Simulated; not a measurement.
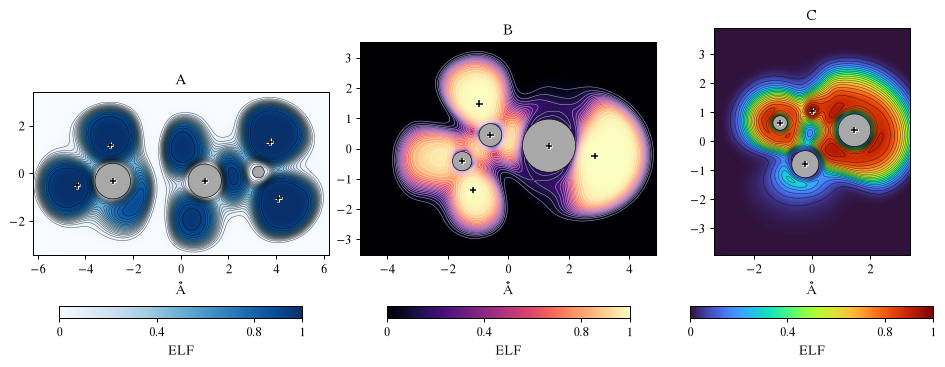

The ELF of 3 systems, each on a plane through atoms (crosses mark nuclei in the plane; grey discs cover the cores).

All numbers below come from RKS PBE0-D4/def2-TZVPP.

System 1: BFH4O2S, the plane of atoms F2, H5 and S6. A transition-state structure; geometry: PBE0-D4/def2-TZVP.

```yaml
atoms:
  - { symbol: B, position_ang: [-0.2073, -0.0688, 0.2739] }
  - { symbol: F, position_ang: [0.0662, 1.4957, -0.2270] }
  - { symbol: O, position_ang: [-1.5628, -0.2451, 0.3947] }
  - { symbol: O, position_ang: [0.6241, -0.3847, 1.3128] }
  - { symbol: H, position_ang: [0.5237, 0.9034, -1.1250] }
  - { symbol: S, position_ang: [0.6384, -0.6569, -1.5072] }
  - { symbol: H, position_ang: [-2.0925, 0.1817, -0.2796] }
  - { symbol: H, position_ang: [0.1412, -0.4520, 2.1406] }
  - { symbol: H, position_ang: [1.8691, -0.7733, -0.9832] }
```

System 2: CH3NZn (SMILES N=[CH][ZnH]), the molecular plane. Geometry: PBE0-D4/def2-TZVP.

```yaml
atoms:
  - { symbol: N, position_ang: [-0.8680, -0.9523, -0.9067] }
  - { symbol: C, position_ang: [-0.1798, 0.1009, -0.7070] }
  - { symbol: Zn, position_ang: [0.7030, 0.6368, 0.9690] }
  - { symbol: H, position_ang: [-0.9299, -1.5370, -0.0713] }
  - { symbol: H, position_ang: [-0.0987, 0.7470, -1.5927] }
  - { symbol: H, position_ang: [1.3734, 1.0047, 2.3087] }
```

System 3: H6Si2···AsH3, the plane of atoms H6, As7 and H12. The reactant side of a reaction path; geometry: PBE0-D4/def2-TZVP.

```xyz
12

Si   -0.6035    0.3150    0.3008
H     0.8783    0.3261    0.1569
H    -1.2007   -0.1610   -0.9752
H    -0.9713   -0.6279    1.3895
Si   -1.3676    2.4699    0.7976
H     2.6764   -2.3739   -0.1117
As    1.3984   -2.7928   -0.8223
H    -0.7681    2.9511    2.0716
H    -2.8489    2.4751    0.9385
H    -0.9912    3.4133   -0.2897
H     1.7401   -1.9608   -2.0491
H     2.0581   -4.0341   -1.4068
```

Which map belongs to which system?

Answer. Panel A is system 3, H6Si2···AsH3: the plane holds Si, H and As. Si1···As7 (3.86 Å): the ELF dips to about 0 between them; a non-bonded, intermolecular contact. Panel B is system 2, CH3NZn: the plane holds N, C, Zn and H. C–N (1.27 Å): the ELF peaks at about 0.90 between the atoms, as expected for a covalent bond. Panel C is system 1, BFH4O2S: the plane holds B, F, H and S. F2···H5 (1.17 Å): the ELF climbs to about 0.90 towards the hydrogen, whose own shell it is.

Cost: 3 timed runs behind this (PBE0-D4/def2-TZVPP; inputs of 6 to 12 atoms) needed 2.1 to 2.7 s of wall time each, on 2 to 8 threads of Arm Neoverse V1 or Intel Xeon Platinum 8259CL. Launch command of the longest: `dft run in.yaml --threads 2 --pin off --events-out ev --progress --plain --max-ram 4352MiB`. The hosts were shared with other jobs. The program was a development build.
